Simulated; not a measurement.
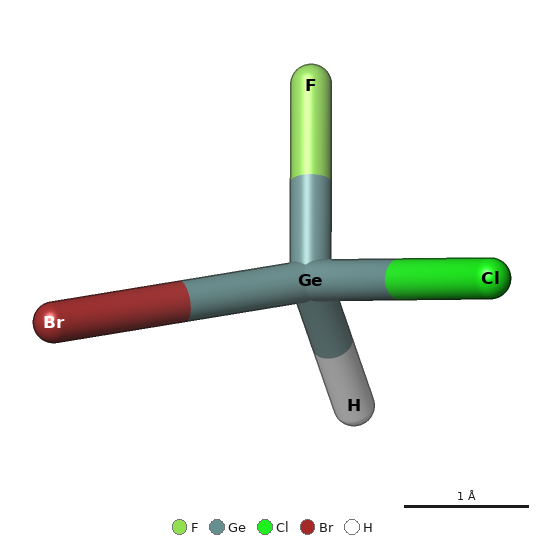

Starting geometry of the run.

Input:

```yaml
crystal:
  periodic: [false, false, false]
  atoms:
    - {symbol: F, position_ang: [-0.769868, -0.305742, 1.511608]}
    - {symbol: Ge, position_ang: [0.068831, 0.099312, 0.064326]}
    - {symbol: Cl, position_ang: [1.458301, -1.465121, -0.279250]}
    - {symbol: Br, position_ang: [-1.474461, 0.157922, -1.600829]}
    - {symbol: H, position_ang: [0.767097, 1.440029, 0.262645]}
basis:
  gaussian: {orbitals: def2-SVP}
hamiltonian: {xc: {name: BLYP}, dispersion: d4}
md: {timestep: 2 fs, n_steps: 30, ensemble: nvt_langevin, temperature: 300, initial_velocities: maxwell_boltzmann, friction: 0.01, seed: 4}
```

It was started with:

```sh
dft run in.yaml --threads 4 --pin off --events-out ev --progress --plain --max-ram 10444MiB
```

Output (its end):

```
mean field -141803.58339843 eV, -5211.1855719713 hartree, gradient 2.7e-5 eV, S^2 0.000000; 1 other end points of the search recorded, 0 dependent functions left out
the calculation of the forces begins
reference -141803.58370397 eV, -5211.1855831995 hartree; 47, 47 occupied and 54, 54 virtual orbitals, 1097 factors
md step    30: t =    60.00 fs  T =   191.0 K  F+E_penalty+E_count = -141803.89065424 eV  E_kin = 0.123427 eV  (28 SCF iters, 5 dispersion substeps)
Total energy: -141803.89095978 eV, -5211.1968746423 hartree
Atom 0 at    -0.627822    -0.212191     1.604847 Å, force    -0.234992    -0.173726     0.578462 eV/Å
Atom 1 at     0.107190     0.016760     0.058556 Å, force     0.300695     0.074951    -1.189192 eV/Å
Atom 2 at     1.406818    -1.659750    -0.452752 Å, force    -0.168627    -0.008612     0.184281 eV/Å
Atom 3 at    -1.581271     0.172792    -1.565918 Å, force     0.152291    -0.033910     0.277807 eV/Å
Atom 4 at     0.985044     1.282249     0.052922 Å, force    -0.049367     0.141298     0.148641 eV/Å
Dipole moment:     0.161411     0.245575    -0.065822 e Å
```

Self-consistency was reached.

The run behind this (5 atoms in its input) took 23 s on 4 threads of Arm Neoverse V2. The host was shared, so the time is rough. The program was a development build.
